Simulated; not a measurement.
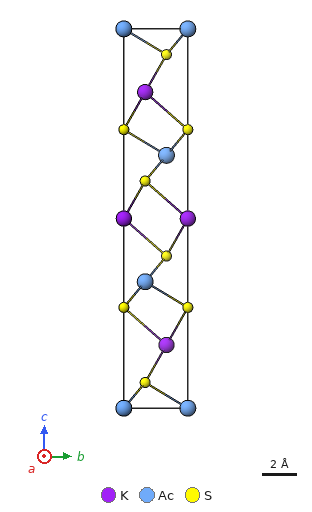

Starting structure of crystalline KAcS2 (built on the NaFeO2 type) (coarse preliminary run). Style: ball-and-stick. Shown: the conventional cell (3 times the calculation's cell), along the a axis. Lengths and directions refer to the drawn axes.

Case: volume 31.806 Å^3/atom.

The calculation used DFT PBEsol, scalar-relativistic, plane waves, PAW.

The input:
```yaml
crystal:
  lattice:
    - [2.2056793213, 1.2734495499, 7.5490093987]
    - [-2.2056793213, 1.2734495499, 7.5490093987]
    - [0.0, -2.5468990998, 7.5490093987]
  atoms:
    - { symbol: K, position: [0.5, 0.5, 0.5] }
    - { symbol: Ac, position: [0.0, 0.0, 0.0] }
    - { symbol: S, position: [0.2656051464, 0.2656051464, 0.2656051464] }
    - { symbol: S, position: [0.7343948536, 0.7343948536, 0.7343948536] }
basis:
  ecutwfc: 600
  ecutrho_ratio: 5
kpoints:
  mp_grid: { grid: [6, 6, 6] }
hamiltonian:
  xc: pbesol
scf:
  occupations: { method: gaussian, width: 0.05 }
output:
  forces: true
  stress: true
  eigenvalues: true
relax:
  f_tol: 0.04
  max_steps: 40
  cell: { stress_tol: 0.4, fix: [volume] }
```

### Predict the outcome.

The largest moves relative to the cell, 0.047 Å, are those of S3 and S4. S3 goes along −c. Ac and K stay in place. The drawn cell changes at constant volume: a = b 4.411 → 4.433 Å (+0.5 %), c 22.647 → 22.422 Å (−1.0 %). Some distances before and after: K1–S3 3.392 → 3.357 Å, Ac2–S3 2.973 → 3.000 Å. The space group stays R-3m (No. 166). Over 2 accepted moves (3 points after the start) the energy falls by 15.1 meV per cell of the calculation. The largest force component goes from 0.27 to 0.0011 eV/Å. The pressure goes from −0.86 to −1.61 GPa. At 1 point the geometry stayed and the basis and grid were re-selected for the new cell (energy shift of less than 0.05 meV per cell of the calculation at most each time).

History of the run:

| step | E − E(0), meV/atom | largest force component, eV/Å | pressure, GPa | note |
| --- | --- | --- | --- | --- |
| 0 | 0.00 | 0.2722 | -0.86 |  |
| 1 | -2.77 | 0.1378 | -1.86 |  |
| 2 | -3.78 | 0.0012 | -1.61 |  |
| 3 | -3.78 | 0.0011 | -1.61 | same geometry, new basis |

The structure at the end:

```
CELL_PARAMETERS angstrom
2.21673 1.27983 7.47390
-2.21673 1.27983 7.47390
0.00000 -2.55966 7.47390
ATOMIC_POSITIONS crystal
K 0.50000 0.50000 0.50000
Ac 0.00000 0.00000 0.00000
S 0.26351 0.26351 0.26351
S 0.73649 0.73649 0.73649
```

The end point in the same view:

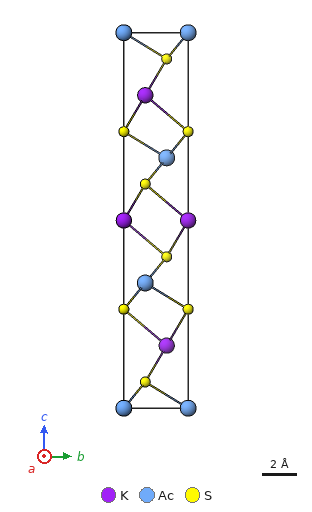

Run time: the PBEsol fixed-volume relaxation behind this (4 atoms in its input) took 80 s on 4 threads (processor not recorded). The program was a development build.
